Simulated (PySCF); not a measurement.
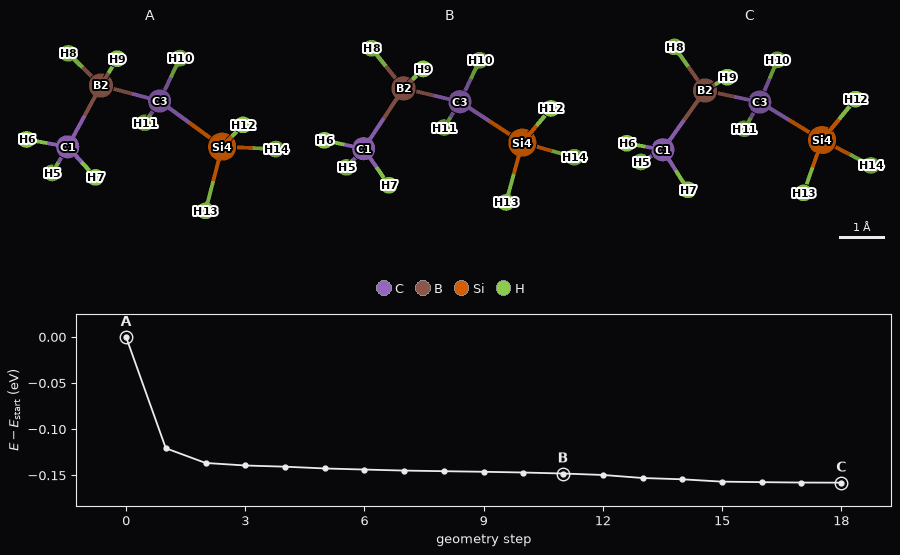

Frames of a relaxation of C$_{2}$H$_{10}$BSi (charge −1), marked on the history of the run. The picture is a ball-and-stick view, seen at a tilt.

The start comes from GFN2-xTB. Its atoms were then displaced at random by about 0.01 Å.

Theory: PBE0-D3(BJ)/def2-SVP geometry optimisation, gas phase in PySCF 2.14.0, density-fitted response routines. 

Question: Describe the path.

Answer: The energy falls by 0.158 eV in 18 geometry steps. The atom that moves furthest after the best rigid fit is H13 (0.79 Å). Largest moves by element: H 0.79 Å, C 0.21 Å, B 0.17 Å, Si 0.16 Å. Near-neighbour distances that change, for instance: Si4–H14 1.452 → 1.525 Å, B2–H9 1.212 → 1.259 Å, C3–Si4 1.893 → 1.851 Å, B2–H8 1.217 → 1.254 Å. Among the angles between lasting bonds that change: B2–C3–Si4 118.2° → 108.7°, B2–C3–H10 108.7° → 111.8°, H5–C1–H6 103.6° → 106.4°. Among other motions, groups turn about C3–Si4 by about 25°, B2–C3 by about 20°. From step 0 to 11: H atoms move most (0.44 Å), energy −0.148 eV. From step 11 to 18: H13 moves most (0.36 Å), energy −0.010 eV.

Limits of the set-up: the basis has no diffuse functions, which an anion needs.

The PBE0-D3(BJ)/def2-SVP geometry optimisation behind this (14 atoms in its input) took 90 s of wall time on one thread of Intel Xeon Platinum 8259CL, with a peak memory of 0.48 GiB. The host was shared with other jobs, which can slow a run.
